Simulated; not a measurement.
# Short-range order in 55SiO₂–24Al₂O₃–11BaO–11CaO (mol %) glass

A 55SiO₂–24Al₂O₃–11BaO–11CaO (mol %) glass at 2.99 g/cm³. 124 atoms were melted at 4000 K with the pair potential of Pedone and co-workers (2006) and cooled to 300 K at 60 K/ps. After that cell and atoms were relaxed with PBE, which took the density from 3.09 to 2.99 g/cm³. g(r) compares the number of pairs at each distance with that of a uniform spread of atoms, here smoothed by 0.07 Å. Other pairs aren't drawn.

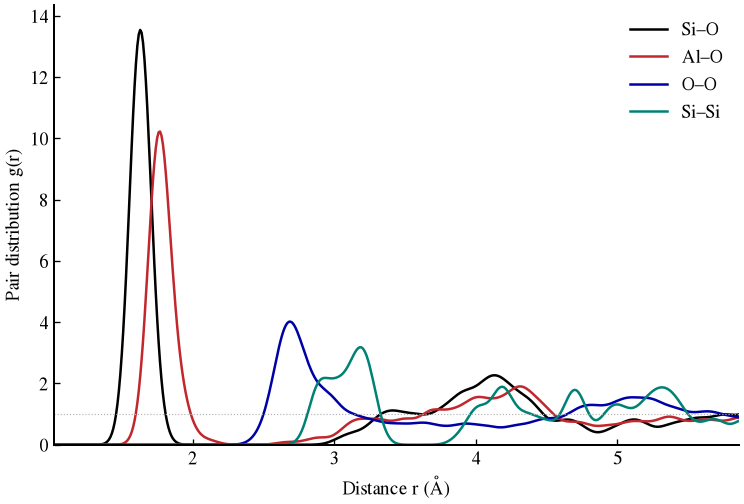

The Si–O bonds average 1.64 Å, with a spread of 0.03 Å, and no Si–O pair lies between 1.75 and 3.03 Å, so neighbours can be counted without a choice of cutoff: every Si atom has four. The first O–O peak is at 2.69 Å, 1.64 times the bond length; in a regular tetrahedron the edge is 1.63 times the distance from the centre to a corner. The Al–O bonds average 1.80 Å, with a spread of 0.07 Å, and no Al–O pair lies between 2.13 and 2.66 Å, so neighbours can be counted without a choice of cutoff: 4.11 for each Al atom on average. Beyond 5.9 Å, half the width of the box, the cell's own copies would show.

Values given without a source come from calculations.

Cost of the run (cell relaxation, PBE, Ba4Ca4Al18Si21O77, 124 atoms, k-mesh 1×1×1, cutoff 420 eV): 2.7 min of wall time on 4 threads of AMD EPYC 9R45 (Zen 5), shared host.
